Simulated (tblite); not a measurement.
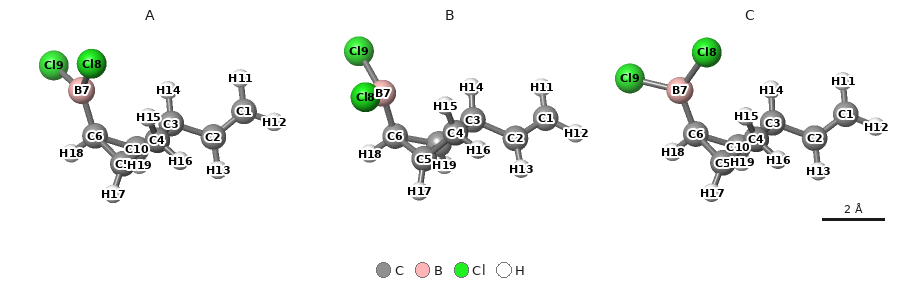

3 geometries from one relaxation of C7H9BCl2, in shuffled order. Style: ball-and-stick. Shown at a tilt.

The calculation used GFN2-xTB geometry optimisation, gas phase (tblite). 

Question: Order the frames from highest to lowest energy.

Answer: B, A, C. They are steps 0, 106, 175, at +114.0 kJ/mol, +5.75 kJ/mol relative to the last. The energy falls by 114.0 kJ/mol in 175 geometry steps. The largest move after the best rigid fit is that of Cl8, 2.28 Å. Largest moves by element: Cl 2.28 Å, H 0.61 Å, C 0.24 Å, B 0.23 Å. Near-neighbour distances that change, for instance: B7–Cl8 1.851 → 1.720 Å, B7–Cl9 1.848 → 1.735 Å, C6–B7 1.598 → 1.552 Å, C4–C5 1.478 → 1.520 Å. Bond angles that change, for instance: C5–C6–B7 108.9° → 128.8°, C6–B7–Cl8 114.5° → 126.7°, C10–C6–H18 120.7° → 109.4°.

The GFN2-xTB geometry optimisation behind this (19 atoms in its input) needed 6.1 s (wall time) on one thread of Intel Xeon at 2.5 GHz, with a peak memory of 0.18 GiB. The host was shared with other jobs, which can slow a run.
